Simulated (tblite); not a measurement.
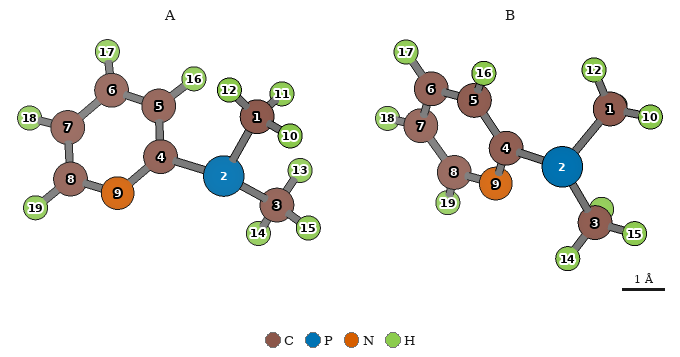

Two geometries of C$_{7}$H$_{10}$NP, drawn at one scale. One is the start of a relaxation, the other its converged end. Style: ball-and-stick. Shown at a tilt.

Computed with GFN2-xTB geometry optimisation, gas phase in tblite. 

Which of the two is the end point?

Answer. Structure B is the relaxed one. Over 177 geometry steps the energy falls by 104.5 kJ/mol. The largest move after the best rigid fit is that of H19, 2.45 Å. Largest moves by element: H 2.45 Å, C 1.42 Å, N 1.24 Å, P 0.49 Å. Among the contacts that change: C1–H10 1.141 → 1.088 Å, C8–N9 1.361 → 1.321 Å, C3–H14 1.119 → 1.087 Å, C4–C5 1.366 → 1.394 Å. Among the angles between lasting bonds that change: C1–P2–C4 113.3° → 96.9°, C3–P2–C4 110.9° → 98.8°, C1–P2–C3 106.4° → 98.6°. Groups turn about P2–C4 by about 95°.

Timing: the GFN2-xTB geometry optimisation behind this (19 atoms in its input) took 3.5 s of wall time on one thread of Intel Xeon Platinum 8259CL, with a peak memory of 0.18 GiB. The host was shared, so the time is rough.
